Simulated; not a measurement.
# 3-layer 1T-HfS2 (AB) in a perpendicular field

Wanted: the out-of-plane response of the 3-layer 1T-HfS2 (AB). A positive field points along +c.

Calculated with an electronic-structure code; plane-wave DFT, PBE-D3(BJ), built-in PAW.

## Step 1: The structure

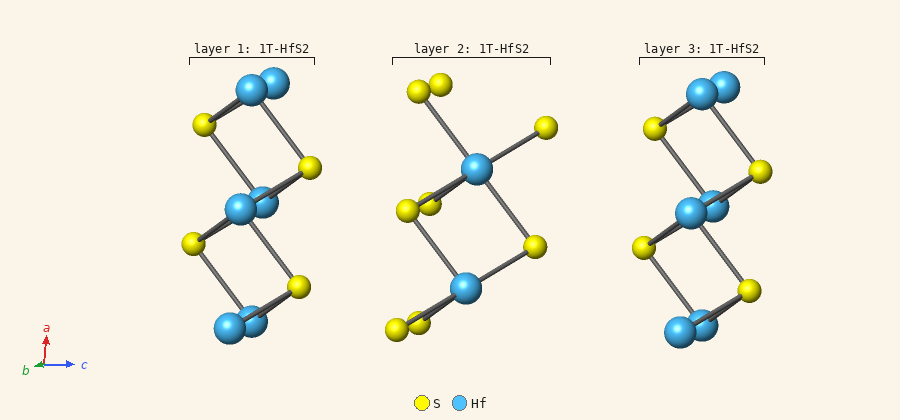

The cell as given, from the side, with the c axis across the page (sulfur yellow, hafnium blue). 2×1×1 cells are drawn. Bonds to atoms that aren't drawn are left out. Some periodic images of atoms are drawn too.

The cell holds 9 atoms: 6 S and 3 Hf. Its edges and angles: a = 3.640 Å, b = 3.640 Å, c = 62.236 Å, α = 90.0°, β = 90.0°, γ = 120.0°. Regions: layer 1: 1T-HfS2, 3 atoms (2 S and 1 Hf); layer 2: 1T-HfS2, 3 atoms (2 S and 1 Hf); layer 3: 1T-HfS2, 3 atoms (2 S and 1 Hf). Vacuum lies along c.

## Step 2: Relaxing the slab

The starting cell is a guess, so the in-plane lattice and the atoms are relaxed first, with the slab cut off from its images along the normal.

input.yaml reads:

```yaml
crystal:
  lattice:
    - [3.64, 0.0, 0.0]
    - [-1.82, 3.1523324698, 0.0]
    - [0.0, 0.0, 62.2364775752]
  atoms:
    - { symbol: S, position: [0.6666666667, 0.3333333333, 0.3743785141] }
    - { symbol: Hf, position: [0.0, 0.0, 0.4001845954] }
    - { symbol: S, position: [0.3333333333, 0.6666666667, 0.4259906766] }
    - { symbol: S, position: [0.0, 0.0, 0.4741939188] }
    - { symbol: Hf, position: [0.3333333333, 0.6666666667, 0.5] }
    - { symbol: S, position: [0.6666666667, 0.3333333333, 0.5258060812] }
    - { symbol: S, position: [0.6666666667, 0.3333333333, 0.5740093234] }
    - { symbol: Hf, position: [0.0, 0.0, 0.5998154046] }
    - { symbol: S, position: [0.3333333333, 0.6666666667, 0.6256214859] }
  periodic: [true, true, false]
kpoints:
  mp_grid: { grid: [12, 12, 1] }
hamiltonian:
  xc: pbe
  dispersion: d3bj
scf:
  occupations: { method: fermi_dirac, width: 0.05 }
  convergence: { dr2_threshold: 1.0e-09 }
relax:
  f_tol: 0.004
  max_steps: 90
  cell: {}
output:
  write_potential: true
  write_density: true
  volumetric_format: npy
```

Run with:

```sh
$ dft run input.yaml --threads 4 --pin off --max-ram 8192MiB --backend cpu --events-out ev --progress --plain --runs-dir out
```

Numbers of over 12 decimals in the logs are rounded to 6 here.

The log of the run:

```text
Warning: relax.cell: scf.convergence.dr2_threshold = 1e-9 eV is looser than the 1.36938574477e-10 eV advised for a relaxation that steers and ends on the stress (1e-10 eV for each atom of the cell: 9, times the square of relax.cell.stress_2d_tol = 0.05 N/m over 25.6 Å (the atoms' height at the walk's start and 5 Å past either face), 1.950e-2 GPa, over a crystal's default 0.05). What an SCF threshold leaves in a stress goes as its square root, and in the free energy as the threshold itself, and one threshold admits the most on a small cell: [figures from the program's tests cut] Set scf.convergence.dr2_threshold to 1.36938574477e-10 eV or tighter. [rest of the remark cut]
Engine: dft, aarch64-unknown-linux-gnu
Pseudopotentials: kind: paw
Pseudopotential: S, paw, valence charge 6, recommended cutoff 420 eV (normal), S.paw
Pseudopotential: Hf, paw, valence charge 26, recommended cutoff 420 eV (normal), Hf.paw
Functional definition: PBE
  parameter kappa = 0.804
  parameter beta = 0.066725
  exchange = pbe_x(kappa = kappa, mu = beta*pi^2/3)
  correlation = pbe_c(beta = beta)
Crystal: 9 atoms, lattice volume = 714.132 Å³
Basis set: ecut = 420 eV, 13755 PW (Γ), exchange–correlation on 50×50×864 points (8 copies of the dense FFT grid, shifted against one another)
Bands: 69, of which v1, the nominal top of the filled ones, is band 57 counted from 1 (56 counted from 0)
Symmetry: 6 space group operations
Space group: P3m1 (ITA 156), of the structure as read, at distance tolerance 8.9e-5 Å
k-points: 19 of 144 (time reversal used)
Non-local potential: S, projectors of the file, l = 0: 2, l = 1: 2, l = 2: 2
Non-local potential: Hf, projectors of the file, l = 0: 3, l = 1: 2, l = 2: 2, l = 3: 3
PAW form: soft (Blöchl's): semilocal exchange-correlation on the pseudo side does not see the compensation charge
PAW one-centre angular grid: S, 110 points (default); XC on 64 Gauss nodes
PAW one-centre angular grid: Hf, 590 points (default); XC on 64 Gauss nodes
Initial density: superposition of atomic densities (neutral atoms: chi_scale 0, normalization atom), corrected by the library's trained network
Initial wavefunctions: pseudopotential atomic-orbital guess
Functional: x = pbe(κ = 0.804, μ = 0.219515), c = pbe(β = 0.066725)
SCF iter   1: F=—  HF=-52592.125794 eV  |F-HF|=—  |Δ(HF+E_count)|=         —  Δρ=8.39e-4  dr2=5.56e-3  ethr=1.77e-3  ⟨swp⟩=9.9  Hψ=7049  notcnv=0  defer=13
preconditioner: auto → Resta (q_TF=auto, 2.009 Å⁻¹)  ε∞=2.3  [insulator: Δε(μ)=0.630 eV  Ē_g=11.516 eV  σ=0.050 eV  W_gap=1.00  n_scr=68 (ndim 8)  ℏωp=13.2 eV  f_vac=0.697  D(μ)=0.00/eV (n_scr^D=0)  ε∞_Penn≈2.3  vacuum switching on, ρ_ref=9.6e-3 e/Å³]
SCF iter   2: F=—  HF=-52592.126662 eV  |F-HF|=—  |Δ(HF+E_count)|=   8.68e-4  Δρ=4.99e-4  dr2=1.55e-3  ethr=4.88e-6  ⟨swp⟩=4.0  Hψ=4258  notcnv=0  defer=50
SCF iter   3: F=—  HF=-52592.127485 eV  |F-HF|=—  |Δ(HF+E_count)|=   8.23e-4  Δρ=2.62e-4  dr2=1.82e-3  ethr=1.36e-6  ⟨swp⟩=3.3  Hψ=2393  notcnv=0  defer=50
SCF iter   4: F=—  HF=-52592.127717 eV  |F-HF|=—  |Δ(HF+E_count)|=   2.32e-4  Δρ=1.23e-4  dr2=7.46e-4  ethr=1.36e-6  ⟨swp⟩=2.5  Hψ=1633  notcnv=0  defer=50
SCF iter   5: F=—  HF=-52592.127747 eV  |F-HF|=—  |Δ(HF+E_count)|=   3.06e-5  Δρ=4.30e-5  dr2=1.94e-5  ethr=6.55e-7  ⟨swp⟩=2.8  Hψ=1883  notcnv=0  defer=50
SCF iter   6: F=—  HF=-52592.127936 eV  |F-HF|=—  |Δ(HF+E_count)|=   1.89e-4  Δρ=1.95e-5  dr2=8.91e-6  ethr=1.70e-8  ⟨swp⟩=3.2  Hψ=2612  notcnv=0  defer=50
SCF iter   7: F=—  HF=-52592.128223 eV  |F-HF|=—  |Δ(HF+E_count)|=   2.87e-4  Δρ=1.11e-5  dr2=1.36e-6  ethr=7.82e-9  ⟨swp⟩=2.7  Hψ=1935  notcnv=0  defer=50
SCF iter   8: F=—  HF=-52592.128225 eV  |F-HF|=—  |Δ(HF+E_count)|=   1.45e-6  Δρ=4.44e-6  dr2=1.90e-7  ethr=1.19e-9  ⟨swp⟩=2.7  Hψ=2314  notcnv=0  defer=50
SCF iter   9: F=—  HF=-52592.128225 eV  |F-HF|=—  |Δ(HF+E_count)|=   4.05e-7  Δρ=2.26e-6  dr2=3.09e-7  ethr=1.67e-10  ⟨swp⟩=3.1  Hψ=2694  notcnv=0  defer=50
SCF iter  10: F=—  HF=-52592.128225 eV  |F-HF|=—  |Δ(HF+E_count)|=   2.80e-9  Δρ=5.83e-7  dr2=3.35e-9  ethr=1.67e-10  ⟨swp⟩=2.5  Hψ=1731  notcnv=0  defer=50
SCF iter  11: F=-52592.128225 eV  HF=-52592.128225 eV  |F-HF|=6.58e-9  |Δ(HF+E_count)|=  3.13e-10  Δρ=3.90e-7  dr2=9.65e-10  ethr=1.00e-12  ⟨swp⟩=12.0  Hψ=11319  notcnv=0
SCF 1 converged in 11 iterations: F = -52592.128225 eV  dr2 = 9.65e-10
  greatest PAW one-centre occupation: 0.999 electrons in one spin orbital (limit 2), on the Hf atom at site 1 (counted from 0), in its partial waves of l = 0
relax step   1: F+E_penalty+E_count = -52592.12822528 eV  Δ(F+E_penalty+E_count) = +0.000e0 eV  max|allowed force component| = 2.049e0 eV/Å  Δτ_max = 0.0000 Å  P = -12.669 N/m  Ω = 714.132 Å³  fix = [c, alpha, beta]  reactions: c -0.000 N/m  (11 SCF iters, accepted)
Crystal: 9 atoms, lattice volume = 703.142 Å³
Basis set: ecut = 420 eV, 13587 PW (Γ), exchange–correlation on 50×50×864 points (8 copies of the dense FFT grid, shifted against one another)
Initial density: handed on by an earlier stage of this run
Initial wavefunctions: those handed on with the density
iter 1 solved again at ethr=7.15e-4 eV; its pass at ethr=3.10e-3 eV (dr2=8.15e-1 eV) is discarded
SCF iter   1: F=—  HF=-52593.237084 eV  |F-HF|=—  |Δ(HF+E_count)|=         —  Δρ=5.99e-3  dr2=9.52e-1  ethr=7.15e-4  ⟨swp⟩=3.3  Hψ=7959  notcnv=0  defer=1
eigensolver tolerance schedule calibrated: the retry pair's looser diagonalisation under-reported the residual by θ = 0.14 (0.23/decade); ethr = c·dr2/N_el runs at the constant in force after the calibration composes with the one it found (an armed cap, an earlier calibration), c = 2.0e-2
preconditioner: auto → Resta (q_TF=auto, 2.015 Å⁻¹)  ε∞=2.3  [insulator: Δε(μ)=1.016 eV  Ē_g=11.757 eV  σ=0.050 eV  W_gap=1.00  n_scr=56 (ndim 8)  ℏωp=13.3 eV  f_vac=0.706  D(μ)=0.00/eV (n_scr^D=0)  ε∞_Penn≈2.3  vacuum switching on, ρ_ref=1.0e-2 e/Å³]
SCF iter   2: F=—  HF=-52593.044872 eV  |F-HF|=—  |Δ(HF+E_count)|=   1.92e-1  Δρ=2.62e-3  dr2=8.87e-2  ethr=1.65e-4  ⟨swp⟩=6.6  Hψ=4086  notcnv=0  defer=1
SCF iter   3: F=—  HF=-52593.023026 eV  |F-HF|=—  |Δ(HF+E_count)|=   2.18e-2  Δρ=1.13e-3  dr2=1.14e-2  ethr=1.54e-5  ⟨swp⟩=3.4  Hψ=3497  notcnv=0  defer=42
SCF iter   4: F=—  HF=-52593.021719 eV  |F-HF|=—  |Δ(HF+E_count)|=   1.31e-3  Δρ=5.11e-4  dr2=5.72e-3  ethr=1.98e-6  ⟨swp⟩=3.4  Hψ=3178  notcnv=0  defer=46
SCF iter   5: F=—  HF=-52593.021122 eV  |F-HF|=—  |Δ(HF+E_count)|=   5.98e-4  Δρ=2.10e-4  dr2=8.85e-4  ethr=9.91e-7  ⟨swp⟩=3.5  Hψ=2882  notcnv=0  defer=46
[...]
SCF iter  11: F=—  HF=-52593.080179 eV  |F-HF|=—  |Δ(HF+E_count)|=   5.53e-9  Δρ=1.10e-6  dr2=2.34e-8  ethr=7.46e-11  ⟨swp⟩=3.2  Hψ=2464  notcnv=0  defer=52
SCF iter  12: F=—  HF=-52593.080179 eV  |F-HF|=—  |Δ(HF+E_count)|=   2.12e-9  Δρ=5.34e-7  dr2=2.28e-9  ethr=2.05e-11  ⟨swp⟩=2.7  Hψ=2169  notcnv=0  defer=52
SCF iter  13: F=-52593.080179 eV  HF=-52593.080179 eV  |F-HF|=8.59e-10  |Δ(HF+E_count)|=   2.06e-9  Δρ=1.98e-7  dr2=3.91e-10  ethr=1.00e-12  ⟨swp⟩=11.2  Hψ=10680  notcnv=0
SCF 3 converged in 13 iterations: F = -52593.080179 eV  dr2 = 3.91e-10
relax step   3: F+E_penalty+E_count = -52593.08017857 eV  Δ(F+E_penalty+E_count) = -5.862e-2 eV  max|allowed force component| = 1.108e-1 eV/Å  Δτ_max = 0.1933 Å  P = -0.971 N/m  Ω = 705.475 Å³  energy of the carried Pulay correction = +3.047e-4 eV  fix = [c, alpha, beta]  reactions: c -0.000 N/m  (13 SCF iters, accepted)
[...]
relax step   4: F+E_penalty+E_count = -52593.08493656 eV  Δ(F+E_penalty+E_count) = -4.758e-3 eV  max|allowed force component| = 1.265e-2 eV/Å  Δτ_max = 0.0645 Å  P = -0.216 N/m  Ω = 704.316 Å³  energy of the carried Pulay correction = +3.458e-4 eV  fix = [c, alpha, beta]  reactions: c -0.000 N/m  (11 SCF iters, accepted)
[...]
relax step   5: F+E_penalty+E_count = -52593.08561216 eV  Δ(F+E_penalty+E_count) = -6.756e-4 eV  max|allowed force component| = 1.911e-2 eV/Å  Δτ_max = 0.0511 Å  P = -0.024 N/m  Ω = 703.410 Å³  energy of the carried Pulay correction = +3.780e-4 eV  fix = [c, alpha, beta]  reactions: c -0.000 N/m  (12 SCF iters, accepted)
[...]
relax step   6: F+E_penalty+E_count = -52593.08565095 eV  Δ(F+E_penalty+E_count) = -3.879e-5 eV  max|allowed force component| = 5.096e-3 eV/Å  Δτ_max = 0.0105 Å  P = +0.026 N/m  Ω = 703.392 Å³  energy of the carried Pulay correction = +3.786e-4 eV  fix = [c, alpha, beta]  reactions: c +0.000 N/m  (10 SCF iters, accepted)
[...]
relax step   7: F+E_penalty+E_count = -52593.08567175 eV  Δ(F+E_penalty+E_count) = -2.079e-5 eV  max|allowed force component| = 3.712e-4 eV/Å  Δτ_max = 0.0038 Å  P = +0.000 N/m  Ω = 703.429 Å³  energy of the carried Pulay correction = +3.773e-4 eV  fix = [c, alpha, beta]  reactions: c +0.000 N/m  (9 SCF iters, accepted)
Initial wavefunctions: pseudopotential atomic-orbital guess (no wavefunctions were taken with the density)
iter 1 solved again at ethr=1.17e-7 eV; its pass at ethr=3.10e-3 eV (dr2=1.33e-4 eV) is discarded
SCF iter   1: F=—  HF=-52593.084715 eV  |F-HF|=—  |Δ(HF+E_count)|=         —  Δρ=7.49e-6  dr2=6.93e-8  ethr=1.17e-7  ⟨swp⟩=6.5  Hψ=14663  notcnv=0
SCF iter   2: F=—  HF=-52593.085246 eV  |F-HF|=—  |Δ(HF+E_count)|=   5.31e-4  Δρ=4.88e-6  dr2=7.49e-8  ethr=6.08e-11  ⟨swp⟩=4.9  Hψ=4947  notcnv=0
SCF iter   3: F=—  HF=-52593.085246 eV  |F-HF|=—  |Δ(HF+E_count)|=   6.22e-9  Δρ=2.47e-6  dr2=1.47e-8  ethr=6.08e-11  ⟨swp⟩=2.3  Hψ=2485  notcnv=0
SCF iter   4: F=—  HF=-52593.085246 eV  |F-HF|=—  |Δ(HF+E_count)|=   1.23e-8  Δρ=1.06e-6  dr2=2.01e-8  ethr=1.29e-11  ⟨swp⟩=3.3  Hψ=2938  notcnv=0
SCF iter   5: F=-52593.085246 eV  HF=-52593.085246 eV  |F-HF|=1.43e-9  |Δ(HF+E_count)|=    0.00e0  Δρ=3.65e-7  dr2=8.83e-10  ethr=1.00e-12  ⟨swp⟩=16.8  Hψ=12795  notcnv=0
SCF 8 converged in 5 iterations: F = -52593.085246 eV  dr2 = 8.83e-10
relax step   8: F+E_penalty+E_count = -52593.08524624 eV  Δ(F+E_penalty+E_count) = +4.255e-4 eV  max|allowed force component| = 4.472e-4 eV/Å  Δτ_max = 0.0000 Å  P = +0.005 N/m  Ω = 703.429 Å³  fix = [c, alpha, beta]  reactions: c +0.000 N/m  stress off target by 4.54e-3 N/m on what of the cell is left free  SCF on the basis re-selected at this cell (its energy is not comparable with the rows above)  (5 SCF iters)
basis re-selected at this cell: Δ(F+E_penalty+E_count) = +4.255e-4 eV, ΔP = +0.004 N/m vs the last step (what re-selecting the basis moved, of the pressure what is left beyond the Pulay correction that the steps carried, after the strain that the cell walked since its last selection, with what the two solves' SCF thresholds leave and, on support functions, any second-order correction that the steps lacked; it is no m [...]
WARN: The output density's exchange-correlation potential varies sharply where the density is thin. Do not read a vacuum level from v_tot or v_xc, or from such a field of the output density. On a cell that repeats whose density bears no net charge and no dipole along the vacuum's axis use v_es (v_loc + v_h of the components); under efield.dipole_correction with no amplitude use v_es + v_field, which holds any externa [...]
SCF converged after 5 iterations
Free energy (F): -52593.085246 eV
Harris-Foulkes:  -52593.085246 eV  (|F-HF|=1.43e-9)
Internal energy: -52593.085243 eV  (E = F + TS)
E sigma→0 (E₀):  -52593.085245 eV
Entropy (-TS):   -0.000003 eV (-0.000 meV/atom)
Fermi energy:    -5.812469 eV
--- Per-component energies (eV) ---
  E_band       = -2369.672100
  E_kinetic    = 1903.904172
  E_local      = -1033799.161831  (includes V_loc(G=0)·N_el)
  E_nonlocal   = -3560.403674
  E_hartree    = 515081.766738
  E_xc         = -1482.566108
  E_vxc        = -1322.679098  (∫ρ·V_xc dr)
  E_paw        = -24382.410197  (= ΣΔE_a)
  E_vpaw       = 4245.129365  (= ΣTr[D̂ρ^β])
  E_aug_tail   = 0.000005  (compensation charges beyond the density's cutoff)
  E_ewald      = 493648.362025
  E_disp       = -2.576373  (pairwise vdW)
  E_smearing   = -0.000003  (= −TS)
  E_closure    = -0.000000  (closes the sum)
  Σ components = -52593.085246   (vs F -52593.085246, Δ=0.00e0)
--- Forces (eV/Å), atoms counted from 1 ---
  atom   1  S      0.00000000    -0.00000000    -0.00038610
  atom   2  Hf     0.00000000     0.00000000    -0.00026993
  atom   3  S     -0.00000000     0.00000000    -0.00018990
  atom   4  S      0.00000000    -0.00000000     0.00027884
  atom   5  Hf     0.00000000    -0.00000000     0.00034439
  atom   6  S      0.00000000     0.00000000     0.00044803
  atom   7  S      0.00000000    -0.00000000    -0.00016051
  atom   8  Hf     0.00000000    -0.00000000    -0.00008206
  atom   9  S      0.00000000     0.00000000     0.00002489
  max |Σ_I F_I| component: 7.66e-6 eV/Å
--- 2D stress c σ (N/m, compression-positive) ---
        0.004537       0.000000      -0.000000
        0.000000       0.004537      -0.000000
       -0.000000      -0.000000       0.000000
  P = ½ c Tr σ = 0.0045 N/m
--- Band table (eV; the first three rows and the last of 19) ---
  k-point 0: bands = [... 53 lower, -6.3508, -6.3508, -6.3116, -6.3116, -4.3009, -4.3009, -4.2882, -4.2882, ... 8 higher]
  k-point 1: bands = [... 53 lower, -6.6163, -6.5549, -6.5195, -6.5133, -4.2895, -4.2644, -4.2418, -4.0539, ... 8 higher]
  k-point 2: bands = [... 53 lower, -6.9408, -6.8961, -6.8313, -6.4576, -4.4950, -4.4320, -4.3674, -3.5380, ... 8 higher]
  k-point 18: bands = [... 53 lower, -8.1859, -7.9404, -7.9308, -7.8437, -3.5397, -3.5234, -3.5136, -2.8986, ... 8 higher]
  the weakly bound empty levels are not read free of the cell's end (no_gap_told)
--- Relaxed structure (7 steps of the walk, 7 accepted, 1 SCFs on fresh bases) ---
  F+E_penalty+E_count = -52593.08524624 eV   max|allowed force component| = 4.472e-4 eV/Å   (the final SCF, on the basis selected at the relaxed cell)
  cell:  # Å, volume = 703.4294 Å³
    - [3.612621, -1.0132191461678808e-18, 0]
    - [-1.806311, 3.128622, 0]
    - [0, 0, 62.2364775752]
  atoms:
    - { symbol: S, position: [0.666667, 0.333333, 0.379347] }
    - { symbol: Hf, position: [-1.631395924210433e-18, 0, 0.402763] }
    - { symbol: S, position: [0.333333, 0.666667, 0.426121] }
    - { symbol: S, position: [-2.1644553438695792e-19, 0, 0.474536] }
    - { symbol: Hf, position: [0.333333, 0.666667, 0.497891] }
    - { symbol: S, position: [0.666667, 0.333333, 0.521234] }
    - { symbol: S, position: [0.666667, 0.333333, 0.575991] }
    - { symbol: Hf, position: [2.9725466770337296e-19, 0, 0.599346] }
    - { symbol: S, position: [0.333333, 0.666667, 0.622772] }
```

Run time: 4.5 min. Hardware: 4 threads of Arm Neoverse V1, shared host; peak memory 1.8 GiB.

The steps of the relaxation:

| step | energy less that of the first step (eV) | largest force component (eV/Å) | volume (Å³) |
| --- | --- | --- | --- |
| 1 | 0.0000 | 2.0494 | 714.13 |
| 2 | -0.8933 | 0.5173 | 703.14 |
| 3 | -0.9520 | 0.1108 | 705.47 |
| 4 | -0.9567 | 0.0127 | 704.32 |
| 5 | -0.9574 | 0.0191 | 703.41 |
| 6 | -0.9574 | 0.0051 | 703.39 |
| 7 | -0.9574 | 0.0004 | 703.43 |
| 8* | -0.9570 | 0.0004 | 703.43 |

Relaxation steps marked * repeat the geometry before them on a plane-wave basis chosen anew for their cell, so energy and pressure can jump there.

The run keeps the 6 symmetry operations that it works with, so distortions that break them were not tested.

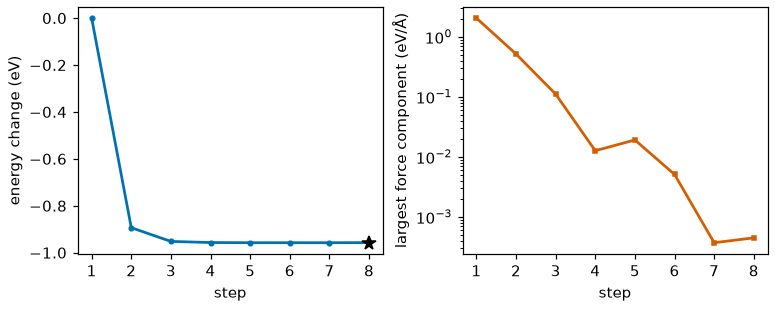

Energy and largest force along the relaxation. Stars mark steps on a basis chosen anew.

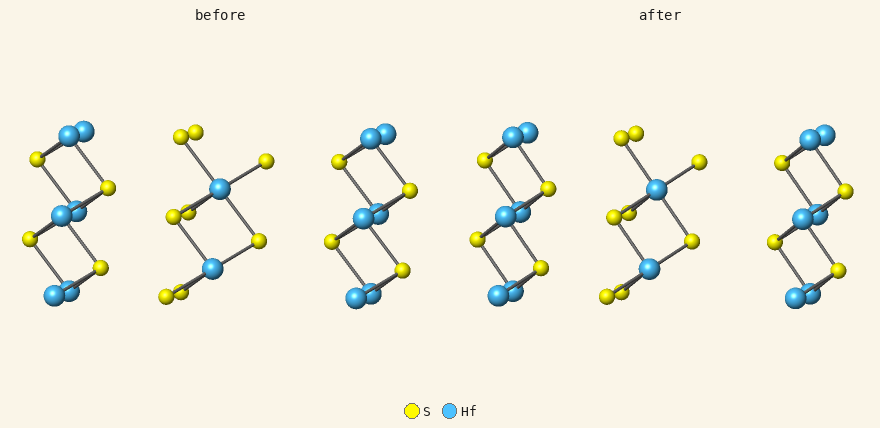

The structure before and after the relaxation, drawn at the same scale. Bonds to atoms that aren't drawn are left out.

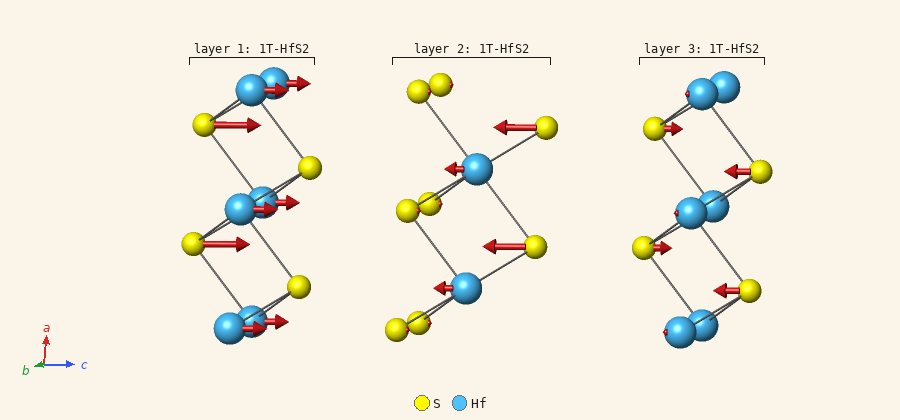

Displacements in the relaxation, exaggerated, measured against the changing cell; the longest in the cell stands for 0.31 Å. Bonds to atoms that aren't drawn are left out. 2×1×1 cells are drawn. Some periodic images of atoms are drawn too.

| cell as run | before | after | change |
| --- | --- | --- | --- |
| a (Å) | 3.640 | 3.613 | -0.8 % |
| b (Å) | 3.640 | 3.613 | -0.8 % |

The atoms that moved most (Å, along periodic axes as changes of fractional coordinates times the final cell, across vacuum about the mean position):

| atom | dx | dy | dz | length |
| --- | --- | --- | --- | --- |
| S1 | 0.000 | 0.000 | 0.309 | 0.309 |
| S6 | 0.000 | 0.000 | -0.285 | 0.285 |
| S9 | 0.000 | 0.000 | -0.177 | 0.177 |
| Hf2 | 0.000 | 0.000 | 0.160 | 0.160 |
| Hf5 | 0.000 | 0.000 | -0.131 | 0.131 |
| S7 | 0.000 | 0.000 | 0.123 | 0.123 |
| Hf8 | 0.000 | 0.000 | -0.029 | 0.029 |
| S4 | 0.000 | 0.000 | 0.021 | 0.021 |

The lattice constant a goes from 3.640 to 3.613 Å.

(Part 1 of 3 ends here.)

[Logs are printed without paths, hosts, clocks, repeated set-up lines and the standing remarks that a program may print on its own settings, such as how far it seeks lower states.]

[Hosts, paths, dates, database ids (printed as entryN), source tags and the programs' standing remarks are cut or masked in the printed files.]

[Maps of the electrostatic potential energy from the program leave out the sawtooth potential of an applied field or a dipole correction, so their vacuum need not be flat; planar profiles and work functions include it.]
